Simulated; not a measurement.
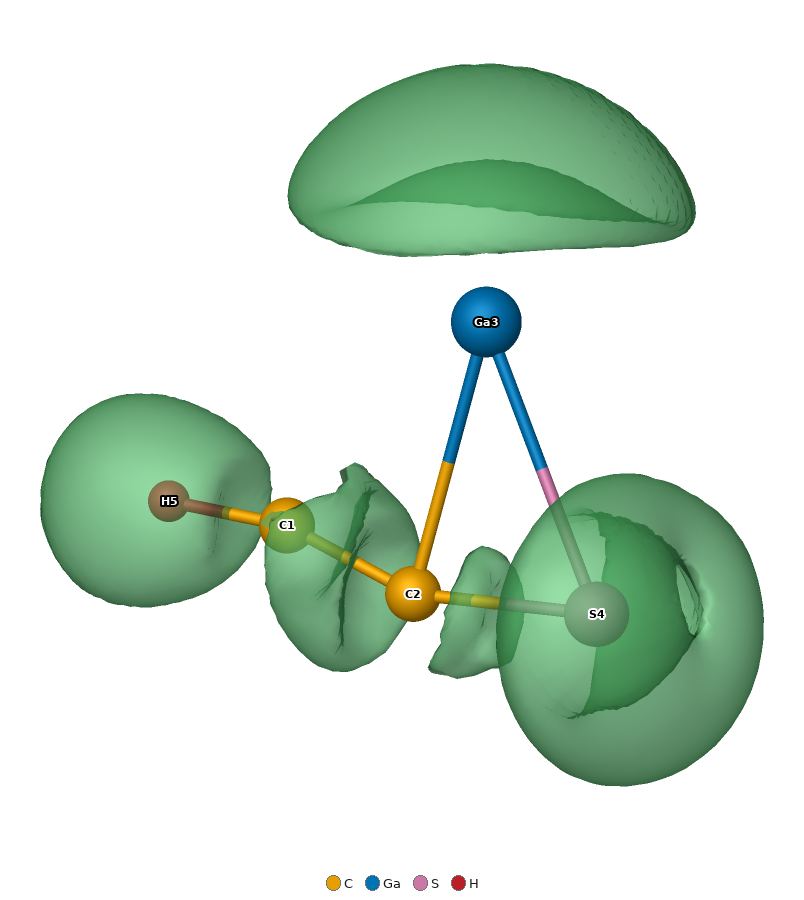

The picture shows: C$_{2}$HGaS. Isosurface of the electron localisation function at 0.8 (green), seen at a tilt. Only the valence region is drawn (cores and ρ < 0.01 e/Å³ removed).

Geometry: PBE0-D3(BJ)/def2-SVP.

Computed with isolated molecule in a Gaussian basis; Kohn-Sham density functional theory, functional PBE0.

```xyz
5

C    -1.0387   -0.1045    0.2246
C    -0.3073   -0.0125   -0.7766
Ga    1.3578   -0.5451    0.7512
S     1.0712   -0.0273   -1.6982
H    -1.8821   -0.1158    0.8937
```

> What do the ELF domains correspond to?

At this value the surface marks out one region between bonded C–C atoms (shared pairs), one region between bonded C–S atoms (shared pairs), one region around a hydrogen nucleus, one lobe on Ga, pointing away from the bonds (lone pairs) and one region wrapped around S (its valence shell). Along the contacts the grid gives the following. C–C (1.24 Å): the ELF peaks at about 0.85 between the atoms; a short, multiple covalent bond. C–S (1.66 Å): the ELF peaks at about 0.90 between the atoms (a covalent bond).

Time and hardware: the run behind this (5 atoms in its input) took 11 s of wall time on one thread of Intel Xeon Platinum 8259CL (Skylake/Cascade Lake). The command was `dft run input.yaml --threads 1 --pin off --max-ram 2610MiB --events-out events.jsonl --progress --plain --runs-dir runs`. The host was shared, and the program was a development build.
